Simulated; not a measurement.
## Geometry relaxation, with input and output: C₅H₁₀ (charge +1)

- system: C₅H₁₀, charge +1, multiplicity 2
- method: HF/STO-3G, UHF

The geometry was optimised with HF/STO-3G. Figures and captions count atoms from 1; the log counts them from 0 in places.

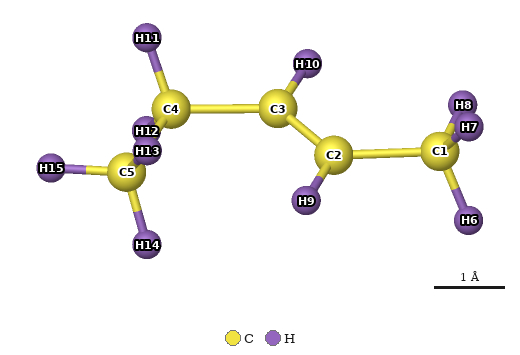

Figure 1. The input geometry (ball-and-stick view, seen at a tilt; atoms are numbered from 1 in the order of the input). Bond lengths as drawn: C–C 1.31 to 1.54 Å and C–H 1.08 to 1.09 Å.

## Input file
```yaml
crystal:
  periodic: [false, false, false]
  atoms:
    - {symbol: C, position_ang: [-1.508258, 1.503396, 1.281300]}
    - {symbol: C, position_ang: [-0.595395, 0.720607, 0.350663]}
    - {symbol: C, position_ang: [-0.054365, -0.435305, 0.647316]}
    - {symbol: C, position_ang: [0.867972, -1.271920, -0.236749]}
    - {symbol: C, position_ang: [1.178548, -0.671451, -1.620657]}
    - {symbol: H, position_ang: [-2.482901, 1.658289, 0.822868]}
    - {symbol: H, position_ang: [-1.088241, 2.483896, 1.496441]}
    - {symbol: H, position_ang: [-1.650831, 0.978113, 2.220350]}
    - {symbol: H, position_ang: [-0.409696, 1.188841, -0.607884]}
    - {symbol: H, position_ang: [-0.257028, -0.882205, 1.614833]}
    - {symbol: H, position_ang: [1.804197, -1.434271, 0.298836]}
    - {symbol: H, position_ang: [0.417980, -2.256654, -0.369088]}
    - {symbol: H, position_ang: [1.669976, 0.291867, -1.526158]}
    - {symbol: H, position_ang: [0.270405, -0.537641, -2.200130]}
    - {symbol: H, position_ang: [1.837636, -1.335551, -2.171922]}
basis:
  gaussian: {orbitals: STO-3G}
total_charge: 1
magnetization: {spin_polarized: true, initial_magnetization: 1}
hamiltonian: {xc: hf}
relax: {}
```

Run on 1 thread of Arm Neoverse V1, 24 GiB of memory available, shared host.

Launch command:
```bash
dft run molecule.yaml --threads 1 --pin off --max-ram 3480MiB --events-out events.jsonl --progress --plain --runs-dir runs
```

## Log
```
The last accepted step is kept in runs//last_step.txt (removed where the run ends without a failure and the disk answers)
Functional definition: HF
  name "HF"
  exchange = exact_x
  correlation = 0
529 factors; integrals over basis functions are off by at most 1.3e-5 eV
mean field evaluation 1: about -5238.7529 eV, gradient 1.2e1 eV
mean field evaluation 2: about -5238.9369 eV, gradient 1.2e1 eV
mean field evaluation 4: about -5240.1727 eV, gradient 1.2e0 eV
mean field evaluation 8: about -5240.1992 eV, gradient 3.2e-4 eV
mean field -5240.19922117 eV, -192.5737694434 hartree, gradient 1.2e-5 eV, S^2 0.755039; 0 other end points of the search recorded, 0 dependent functions left out
the calculation of the forces begins
reference -5240.19922117 eV, -192.5737694434 hartree; 20, 19 occupied and 15, 16 virtual orbitals, 529 factors
relax step   1: F+E_penalty+E_count = -5240.19922117 eV  Δ(F+E_penalty+E_count) = +0.000e0 eV  max|allowed force component| = 8.036e0 eV/Å  Δτ_max = 0.0000 Å  (32 SCF iters, accepted)
these checks for a lower state are left out or cut short: starts, cluster_reference, orbital_swaps, neighbouring_geometries, increment
529 factors; integrals over basis functions are off by at most 1.2e-5 eV
mean field evaluation 16: about -5240.7349 eV, gradient 2.0e-5 eV
mean field -5240.73490667 eV, -192.5934555224 hartree, gradient 2.0e-5 eV, S^2 0.755903; 0 other end points of the search recorded, 0 dependent functions left out
the calculation of the forces begins
reference -5240.73490667 eV, -192.5934555224 hartree; 20, 19 occupied and 15, 16 virtual orbitals, 529 factors
relax step   2: F+E_penalty+E_count = -5240.73490667 eV  Δ(F+E_penalty+E_count) = -5.357e-1 eV  max|allowed force component| = 6.989e-1 eV/Å  Δτ_max = 0.0704 Å  (39 SCF iters, accepted)
these checks for a lower state are left out or cut short: starts, cluster_reference, orbital_swaps, neighbouring_geometries, increment
529 factors; integrals over basis functions are off by at most 1.2e-5 eV
mean field -5240.74777481 eV, -192.5939284178 hartree, gradient 2.2e-5 eV, S^2 0.756007; 0 other end points of the search recorded, 0 dependent functions left out
the calculation of the forces begins
reference -5240.74777481 eV, -192.5939284178 hartree; 20, 19 occupied and 15, 16 virtual orbitals, 529 factors
relax step   3: F+E_penalty+E_count = -5240.74777481 eV  Δ(F+E_penalty+E_count) = -1.287e-2 eV  max|allowed force component| = 1.131e-1 eV/Å  Δτ_max = 0.0182 Å  (31 SCF iters, accepted)
these checks for a lower state are left out or cut short: starts, cluster_reference, orbital_swaps, neighbouring_geometries, increment
529 factors; integrals over basis functions are off by at most 1.2e-5 eV
mean field -5240.74844558 eV, -192.5939530680 hartree, gradient 1.8e-5 eV, S^2 0.756008; 0 other end points of the search recorded, 0 dependent functions left out
the calculation of the forces begins
reference -5240.74844558 eV, -192.5939530680 hartree; 20, 19 occupied and 15, 16 virtual orbitals, 529 factors
relax step   4: F+E_penalty+E_count = -5240.74844558 eV  Δ(F+E_penalty+E_count) = -6.708e-4 eV  max|allowed force component| = 2.920e-2 eV/Å  Δτ_max = 0.0117 Å  (32 SCF iters, accepted)
these checks for a lower state are left out or cut short: starts, cluster_reference, orbital_swaps, neighbouring_geometries, increment
529 factors; integrals over basis functions are off by at most 1.2e-5 eV
mean field evaluation 32: about -5240.5832 eV, gradient 1.5e-1 eV
mean field -5240.74851279 eV, -192.5939555382 hartree, gradient 1.8e-5 eV, S^2 0.756003; 0 other end points of the search recorded, 0 dependent functions left out
the calculation of the forces begins
reference -5240.74851279 eV, -192.5939555382 hartree; 20, 19 occupied and 15, 16 virtual orbitals, 529 factors
relax step   5: F+E_penalty+E_count = -5240.74851279 eV  Δ(F+E_penalty+E_count) = -6.722e-5 eV  max|allowed force component| = 5.951e-3 eV/Å  Δτ_max = 0.0025 Å  (34 SCF iters, accepted)
```

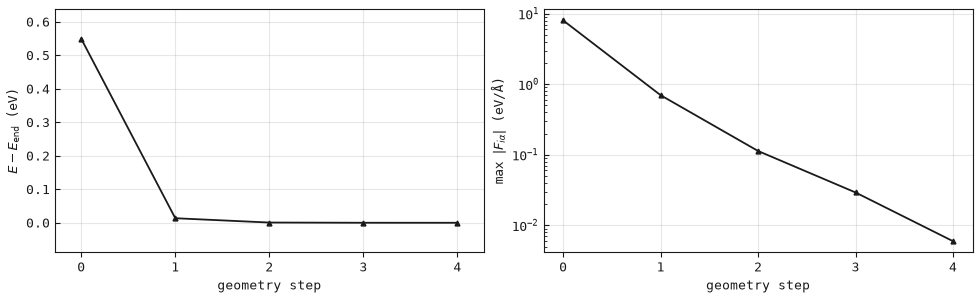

Figure 2. Progress of the relaxation, step by step (the first geometry is step 0 here and step 1 in the log).

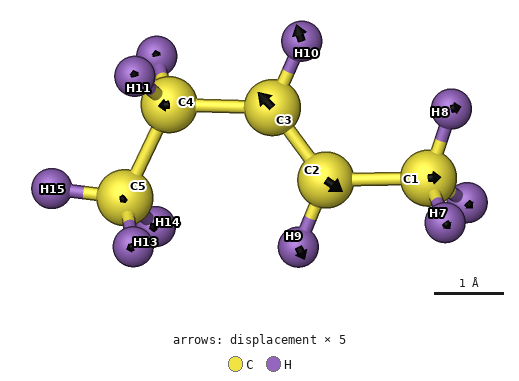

Figure 3. The starting structure with the displacements as black arrows, magnified 5 times (ball-and-stick view, seen at a tilt). The two geometries are laid on each other by the best rigid fit. The atom that moves furthest after the best rigid fit is C3 (0.063 Å). Largest moves by element: C 0.063 Å, H 0.053 Å. Among the contacts that change: C2–C3 1.310 → 1.432 Å, C2–H9 1.083 → 1.098 Å, C1–C2 1.521 → 1.511 Å, C3–C4 1.527 → 1.518 Å. Among the angles that change: C4–C3–H10 113.8° → 116.9°, C1–C2–H9 115.0° → 117.9°, C3–C4–H11 108.4° → 105.6°. After 4 geometry steps the energy has fallen by 0.549 eV. Largest force component: 8 eV/Å at the start, 0.006 eV/Å at the end. (Atoms are counted from 1 in the order of the input.)

```
529 factors; integrals over basis functions are off by at most 1.2e-5 eV
mean field -5240.74851279 eV, -192.5939555382 hartree, gradient 1.8e-5 eV, S^2 0.756003; 1 other end points of the search recorded, 0 dependent functions left out
the calculation of the forces begins
reference -5240.74851279 eV, -192.5939555382 hartree; 20, 19 occupied and 15, 16 virtual orbitals, 529 factors
Total energy: -5240.74851279 eV, -192.5939555382 hartree
Atom 0 at    -1.531710     1.522132     1.306981 Å, force     0.002774    -0.001841    -0.002442 eV/Å
Atom 1 at    -0.628700     0.772625     0.355533 Å, force    -0.000635    -0.001696    -0.001576 eV/Å
Atom 2 at    -0.024995    -0.491045     0.654629 Å, force     0.001148     0.005951    -0.002750 eV/Å
Atom 3 at     0.888067    -1.286957    -0.260432 Å, force    -0.002568    -0.001250     0.005191 eV/Å
Atom 4 at     1.186726    -0.670126    -1.638925 Å, force    -0.001422     0.002678    -0.000445 eV/Å
Atom 5 at    -2.496047     1.677716     0.817959 Å, force    -0.000260     0.000743     0.000855 eV/Å
Atom 6 at    -1.096256     2.506429     1.493629 Å, force    -0.001128     0.000388     0.000628 eV/Å
Atom 7 at    -1.668291     0.989298     2.243464 Å, force    -0.000282     0.000393     0.000263 eV/Å
Atom 8 at    -0.424225     1.225215    -0.623803 Å, force    -0.000423    -0.000202     0.002165 eV/Å
Atom 9 at    -0.243603    -0.925540     1.641538 Å, force     0.001226    -0.001487    -0.002784 eV/Å
Atom 10 at     1.809104    -1.449360     0.309941 Å, force     0.000573    -0.001281    -0.000965 eV/Å
Atom 11 at     0.420762    -2.272770    -0.359268 Å, force     0.001494    -0.001053    -0.000874 eV/Å
Atom 12 at     1.686071     0.289425    -1.540910 Å, force     0.000030     0.000470     0.000784 eV/Å
Atom 13 at     0.277392    -0.545452    -2.219667 Å, force    -0.000810    -0.000046     0.000328 eV/Å
Atom 14 at     1.845705    -1.341579    -2.180649 Å, force     0.000283    -0.001766     0.001623 eV/Å
Dipole moment:    -0.252299     0.121440     0.374418 e Å
```

## Trajectory as extended XYZ (Å, eV, eV/Å), 5 frames, from step=1 to step=5
```
15
Properties=species:S:1:pos:R:3:forces:R:3 step=1 energy=-5240.19922
C    -1.5083    1.5034    1.2813    0.0039  -0.4240   0.5118
C    -0.5954    0.7206    0.3507   -4.1373   7.9485  -1.1773
C    -0.0544   -0.4353    0.6473    4.1284  -8.0359   1.3046
C     0.8680   -1.2719   -0.2367    0.1839   0.3298  -0.7910
C     1.1785   -0.6715   -1.6207   -0.1384   0.3212  -0.1071
H    -2.4829    1.6583    0.8229   -0.0337  -0.0065  -0.3619
H    -1.0882    2.4839    1.4964    0.2344   0.1522  -0.2323
H    -1.6508    0.9781    2.2203    0.0358  -0.0903   0.0366
H    -0.4097    1.1888   -0.6079    0.2204   0.1869  -0.6854
H    -0.2570   -0.8822    1.6148   -0.2193  -0.1733   0.6668
H     1.8042   -1.4343    0.2988   -0.0421   0.0243   0.4384
H     0.4180   -2.2567   -0.3691   -0.2733  -0.1129   0.3267
H     1.6700    0.2919   -1.5262    0.0855   0.0014  -0.0005
H     0.2704   -0.5376   -2.2001   -0.0231  -0.0631  -0.0529
H     1.8376   -1.3356   -2.1719   -0.0250  -0.0582   0.1235
15
Properties=species:S:1:pos:R:3:forces:R:3 step=2 energy=-5240.73491
C    -1.5294    1.5179    1.3073    0.0267  -0.0382  -0.0082
C    -0.6256    0.7668    0.3565   -0.4824   0.6989   0.1428
C    -0.0283   -0.4855    0.6548    0.4746  -0.6734  -0.1581
C     0.8855   -1.2829   -0.2598   -0.1046   0.1562   0.0254
C     1.1866   -0.6683   -1.6412    0.0480  -0.1159   0.0426
H    -2.4904    1.6718    0.8100    0.0063   0.0198   0.0506
H    -1.0885    2.5017    1.4870   -0.0474  -0.0121   0.0247
H    -1.6691    0.9883    2.2460   -0.0018   0.0288  -0.0316
H    -0.4401    1.2445   -0.6134    0.1402  -0.1562  -0.0992
H    -0.2289   -0.9442    1.6327   -0.1374   0.1443   0.1083
H     1.8004   -1.4418    0.3219    0.0356  -0.0273  -0.0812
H     0.4105   -2.2664   -0.3479    0.0604  -0.0125  -0.0695
H     1.6903    0.2901   -1.5508   -0.0172  -0.0136   0.0453
H     0.2815   -0.5450   -2.2294   -0.0127  -0.0110   0.0473
H     1.8454   -1.3470   -2.1736    0.0117   0.0121  -0.0393
15
Properties=species:S:1:pos:R:3:forces:R:3 step=3 energy=-5240.74777
C    -1.5337    1.5235    1.3094    0.0165  -0.0084  -0.0235
C    -0.6300    0.7729    0.3580   -0.0722   0.1131   0.0088
C    -0.0255   -0.4897    0.6540    0.0810  -0.1072  -0.0338
C     0.8883   -1.2860   -0.2620    0.0191  -0.0537   0.0261
C     1.1899   -0.6737   -1.6412   -0.0409   0.0574   0.0144
H    -2.4970    1.6799    0.8182    0.0022  -0.0068   0.0065
H    -1.0978    2.5082    1.4938    0.0005  -0.0077   0.0058
H    -1.6725    0.9933    2.2470    0.0045  -0.0088   0.0015
H    -0.4302    1.2323   -0.6195    0.0259  -0.0457   0.0027
H    -0.2396   -0.9309    1.6391   -0.0221   0.0376  -0.0010
H     1.8096   -1.4492    0.3084   -0.0185   0.0084   0.0051
H     0.4217   -2.2725   -0.3605   -0.0047   0.0166   0.0118
H     1.6885    0.2861   -1.5413    0.0024  -0.0003  -0.0254
H     0.2793   -0.5491   -2.2202    0.0150   0.0072  -0.0193
H     1.8490   -1.3453   -2.1831   -0.0088  -0.0017   0.0204
15
Properties=species:S:1:pos:R:3:forces:R:3 step=4 energy=-5240.74845
C    -1.5315    1.5222    1.3063    0.0059  -0.0029  -0.0095
C    -0.6283    0.7721    0.3551    0.0112  -0.0073  -0.0106
C    -0.0242   -0.4917    0.6542   -0.0181   0.0025   0.0292
C     0.8889   -1.2884   -0.2602   -0.0190   0.0290   0.0059
C     1.1854   -0.6689   -1.6378    0.0210  -0.0233  -0.0148
H    -2.4957    1.6779    0.8170   -0.0001  -0.0006   0.0002
H    -1.0960    2.5066    1.4926    0.0005  -0.0004   0.0003
H    -1.6685    0.9900    2.2430    0.0009  -0.0031   0.0018
H    -0.4232    1.2244   -0.6245   -0.0060  -0.0013   0.0131
H    -0.2435   -0.9261    1.6412    0.0032   0.0028  -0.0082
H     1.8100   -1.4507    0.3101    0.0005   0.0020  -0.0056
H     0.4215   -2.2742   -0.3591    0.0014   0.0029  -0.0048
H     1.6845    0.2908   -1.5397    0.0007  -0.0024   0.0068
H     0.2759   -0.5440   -2.2183   -0.0025  -0.0043   0.0053
H     1.8444   -1.3401   -2.1800    0.0005   0.0065  -0.0090
15
Properties=species:S:1:pos:R:3:forces:R:3 step=5 energy=-5240.74851
C    -1.5317    1.5221    1.3070    0.0028  -0.0018  -0.0024
C    -0.6287    0.7726    0.3555   -0.0006  -0.0017  -0.0016
C    -0.0250   -0.4910    0.6546    0.0011   0.0060  -0.0027
C     0.8881   -1.2870   -0.2604   -0.0026  -0.0013   0.0052
C     1.1867   -0.6701   -1.6389   -0.0014   0.0027  -0.0004
H    -2.4960    1.6777    0.8180   -0.0003   0.0007   0.0009
H    -1.0963    2.5064    1.4936   -0.0011   0.0004   0.0006
H    -1.6683    0.9893    2.2435   -0.0003   0.0004   0.0003
H    -0.4242    1.2252   -0.6238   -0.0004  -0.0002   0.0022
H    -0.2436   -0.9255    1.6415    0.0012  -0.0015  -0.0028
H     1.8091   -1.4494    0.3099    0.0006  -0.0013  -0.0010
H     0.4208   -2.2728   -0.3593    0.0015  -0.0011  -0.0009
H     1.6861    0.2894   -1.5409    0.0000   0.0005   0.0008
H     0.2774   -0.5455   -2.2197   -0.0008   0.0000   0.0003
H     1.8457   -1.3416   -2.1806    0.0003  -0.0018   0.0016
```

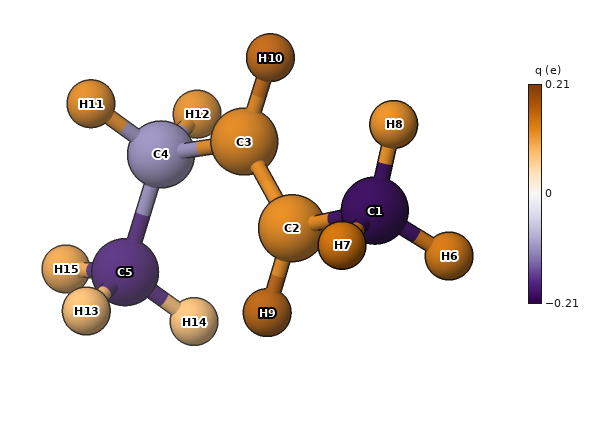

Figure 4. Mulliken charges, as the colour of each atom (ball-and-stick view, seen at a tilt; atoms are numbered from 1 in the order of the input; Mulliken charges depend strongly on the basis). By element: C −0.20 to +0.13 and H +0.08 to +0.16 e.

## Summary

```csv
quantity,value
outcome,converged
total energy,−192.593956 hartree
basis functions,35
largest force,0.007 eV/Å
⟨S²⟩,0.756
SCF solution under orbital rotations,stable
wall time,6 s
peak memory,0.088 GiB
```
